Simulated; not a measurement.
# ClFGeH₂···H₂O: what the fields show

```xyz
8

Ge    0.3979   -0.2431   -0.4271
O    -0.5919   -0.2027    2.4515
H    -1.2713   -0.8581    2.2378
H     1.1444   -0.4104   -1.7584
H     0.1387    1.1844    0.0442
Cl   -1.4463   -1.3748   -0.5922
F     1.4045   -1.0809    0.7424
H     0.2274   -0.7207    2.4313
```

The calculation used an electronic-structure code, RKS B3LYP/def2-SVP.

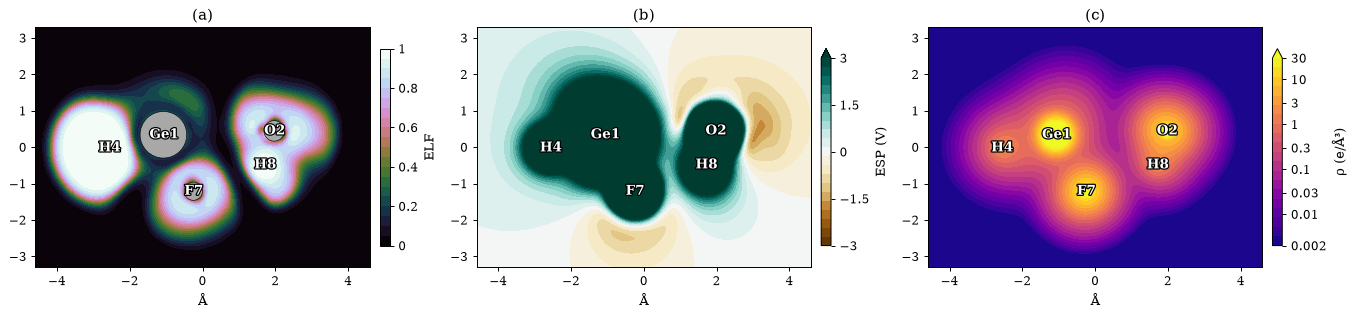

Figure 1. (a) electron localisation function; (b) molecular electrostatic potential; (c) total electron density on the plane of atoms H4, Ge1 and F7. Grey discs cover the atomic cores in the ELF map.

Question: What do the fields say about this system?

Answer:
- Atoms in the plane: Ge, O, H and F.
- F7···H8 (2.09 Å): the density falls to about 0.13 e/Å³ on the way; the ELF dips to about 0.05 between them (a closed-shell contact with the geometry of a hydrogen bond).
- Ge–F (1.76 Å): ρ is about 0.88 e/Å³ halfway; the ELF peaks at about 0.80 in the valence shell of F, 0.5 Å from its nucleus, and is about 0.25 at the midpoint.
- O–H (0.97 Å): the density is about 3.7 e/Å³ at the midpoint; the ELF climbs to about 1 towards the hydrogen, as it does in any bond to H: a covalent bond by its length.
- Ge–H (1.54 Å): ρ at the midpoint is about 1.1 e/Å³; the ELF climbs to about 1 towards the hydrogen.
- The ELF also peaks beside F7 and O2, away from the bonds: lone-pair regions.
- Outside the dense part of the complex the potential is most negative (−1.7 V) near O2.

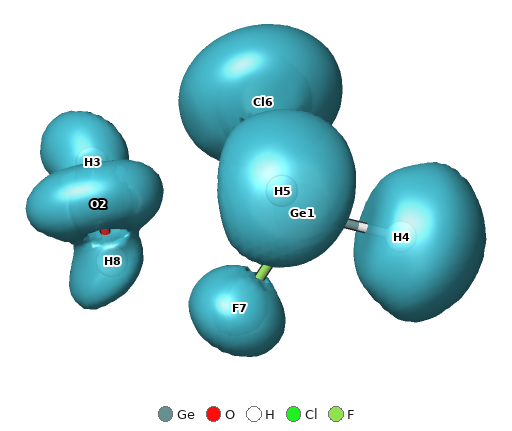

Figure 2. Isosurface of the electron localisation function at 0.8 (cyan), seen at a tilt. Only the valence region is drawn (cores and ρ < 0.01 e/Å³ removed).

Question: Where are the electrons localised?

Answer: The ELF exceeds this value in two regions around hydrogen nuclei, one region wrapped around Cl (its valence shell), one region wrapped around F (its valence shell) and one joined region spread over several atoms (H, O), in which their bonds and any lone pairs are merged.

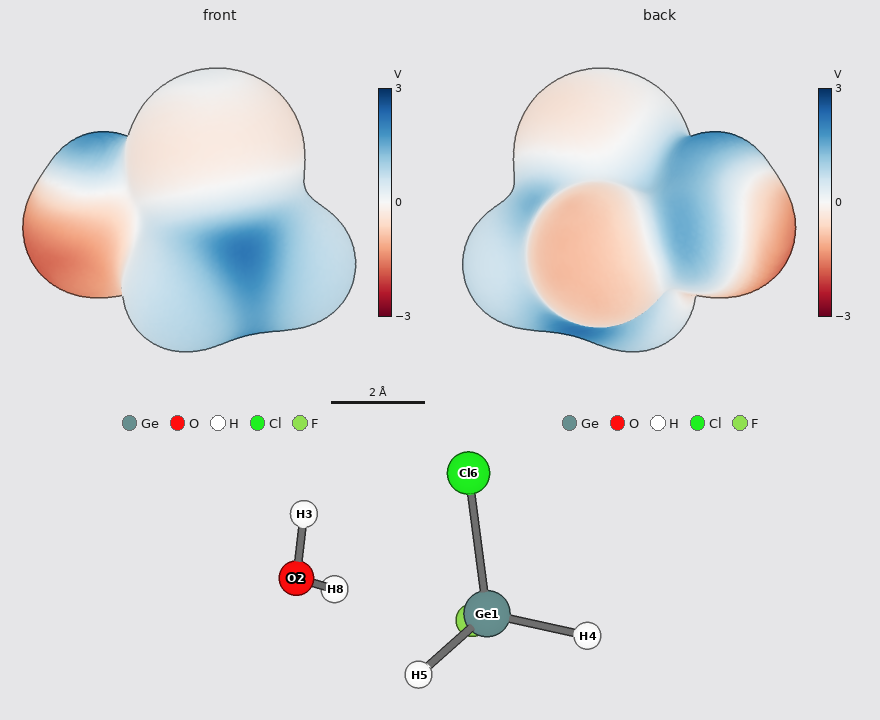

Figure 3. The molecular electrostatic potential painted on the density surface at 0.002 e/bohr³, seen from the front and from behind; the colour scale runs from red (negative) to blue (positive). The bare structure is drawn below in the same view.

Question: Where is the surface potential most negative and most positive?

Answer: The most negative region (about −1.7 V, or −39 kcal/mol for a unit charge) lies over O2, the most positive (about +2.1 V, or +48 kcal/mol for a unit charge) over Ge1. O2 is a likely acceptor of a hydrogen bond.

A run of the B3LYP/def2-SVP relaxation behind this (8 atoms in its input) needed 24 s of wall time on 2 threads of Arm Neoverse V1, with a peak memory of 0.22 GiB. The command was `dft run input.yaml --threads 2 --pin off --max-ram 3072MiB --backend cpu --events-out ev --progress --plain --runs-dir out`. The host was shared, and the program was a development build.
